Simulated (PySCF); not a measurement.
```xyz
18

C     2.3132    1.2617   -0.6789
C     1.4920    1.1762    0.3526
C     0.7791   -0.0772    0.7362
C     0.6480   -0.2028    2.1514
N     0.5103   -0.2910    3.2848
Si   -0.9983   -0.0782   -0.0492
C    -1.8827   -1.6864    0.4432
P    -0.5785   -0.0910   -2.2556
H     2.7925    2.1869   -0.9481
H     2.5439    0.4046   -1.2917
H     1.2703    2.0426    0.9613
H     1.3138   -0.9506    0.3503
H    -1.7203    1.0947    0.4712
H    -2.9257   -1.6658    0.1438
H    -1.8467   -1.8386    1.5176
H    -1.4221   -2.5485   -0.0330
H    -1.9088   -0.0049   -2.6224
H    -0.3886    1.2748   -2.3650
```

Geometry: GFN2-xTB.

All numbers below come from wB97X-D/def2-SVPD, SCF density, gas phase (PySCF).

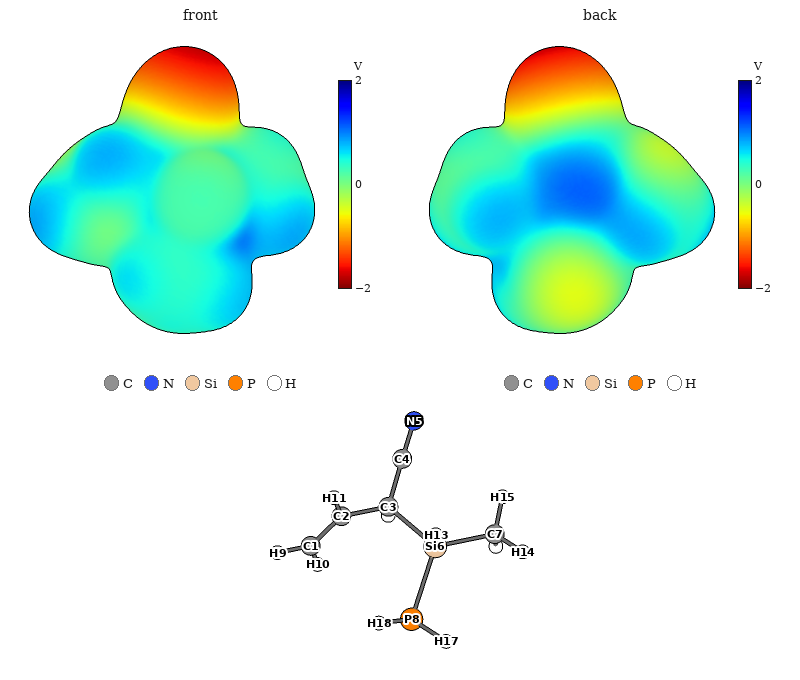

C5H10NPSi. The electrostatic potential painted on the density surface at 0.001 e/bohr³, seen from the front and from behind; red is negative and blue positive. The bare structure is drawn below in the same view.

Q: Where is the surface potential most negative and most positive?

A: The most negative region (about −1.7 V) lies over N5, the most positive (about +1.1 V) over H12. N5 is a likely acceptor of a hydrogen bond.

Q: What dipole moment does the calculation give?

A: Its dipole moment is 3.72 D.

Time and hardware: the TDDFT wB97X-D/def2-SVPD run behind this (18 atoms in its input) needed 92 s of wall time on one thread of Arm Neoverse V1, with a peak memory of 1.1 GiB. The host was shared with other jobs, which can slow a run.
